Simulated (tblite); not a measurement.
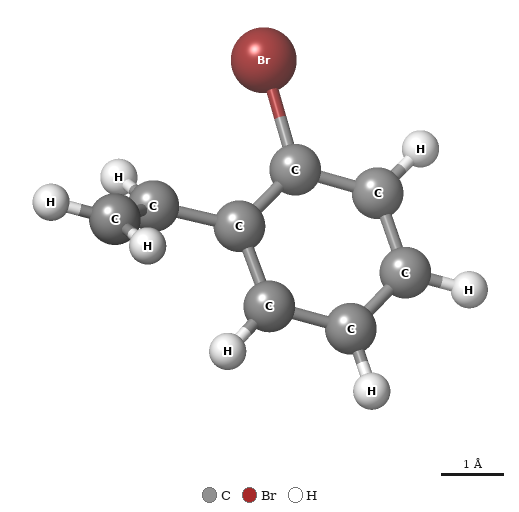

C$_{8}$H$_{7}$Br, before the relaxation. The picture is a ball-and-stick view, seen at a tilt.

These are results of tblite, GFN2-xTB geometry optimisation, gas phase, not measurements.

```xyz
16

C     2.8088   -0.1622   -0.2605
C     1.7714   -0.5098    0.5178
C     0.3827   -0.1809    0.2410
C    -0.1541   -0.4630   -1.0404
C    -1.4891   -0.1956   -1.3319
C    -2.3256    0.3735   -0.3823
C    -1.8196    0.6663    0.8854
C    -0.4767    0.3911    1.2041
Br    0.1118    0.8270    2.9553
H     2.6557    0.4127   -1.1662
H     3.8145   -0.4288    0.0069
H     1.9606   -1.0715    1.4456
H     0.4689   -0.9275   -1.7839
H    -1.8717   -0.4277   -2.3306
H    -3.3625    0.5984   -0.6154
H    -2.4827    1.1069    1.6436
```

**Predict the outcome.**

The largest move after the best rigid fit is that of H10, 0.52 Å. Largest moves by element: H 0.52 Å, C 0.17 Å, Br 0.13 Å. Among the contacts that change: C7–C8 1.407 → 1.383 Å, C3–C4 1.418 → 1.397 Å, C2–H12 1.101 → 1.082 Å, C1–C2 1.343 → 1.326 Å. Bond angles that change, for instance: C2–C3–C4 119.3° → 121.3°. Among other motions, torsion angles change about C2–C3 by about 25°. The energy falls by 11.5 kJ/mol in 70 geometry steps. The run took 0.42 s on 1 thread of Arm Neoverse V2, with other jobs on the host.

Step by step:

```
step  E − E(0), kJ/mol
   0              0.00
   1             -4.83
   2             -6.50
   3             -7.42
   4             -7.83
   5             -8.07
   6             -8.28
   7             -8.46
   8             -8.67
   9             -8.85
  10             -8.97
  13             -9.17
  16             -9.33
  19             -9.53
  23             -9.86
  26            -10.06
  29            -10.32
  32            -10.66
  35            -10.92
  38            -11.13
  42            -11.28
  45            -11.33
  48            -11.38
  51            -11.43
  54            -11.45
  57            -11.48
  61            -11.49
  64            -11.51
  67            -11.53
  70            -11.54
```

The structure at the end:

```xyz
16

C     2.7792   -0.3204   -0.3154
C     1.7820   -0.3670    0.5576
C     0.3801   -0.1157    0.2410
C    -0.1277   -0.3462   -1.0394
C    -1.4544   -0.1161   -1.3451
C    -2.3219    0.3510   -0.3711
C    -1.8514    0.5844    0.9084
C    -0.5202    0.3493    1.2021
Br    0.0594    0.7156    2.9866
H     2.6298   -0.0687   -1.3521
H     3.7937   -0.5152   -0.0143
H     1.9966   -0.5843    1.5957
H     0.5366   -0.7313   -1.7976
H    -1.8146   -0.3050   -2.3450
H    -3.3611    0.5291   -0.6014
H    -2.5137    0.9493    1.6786
```

The end point in the same view:

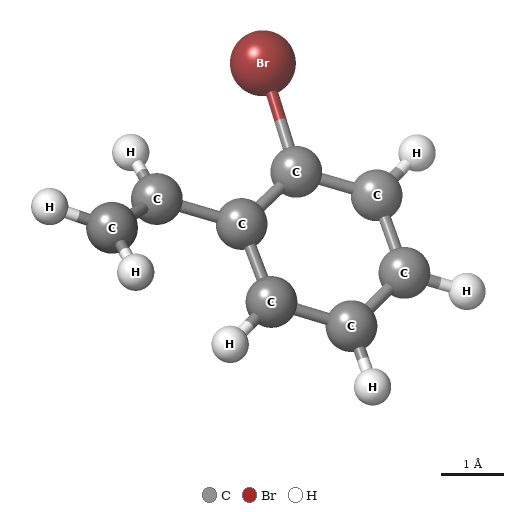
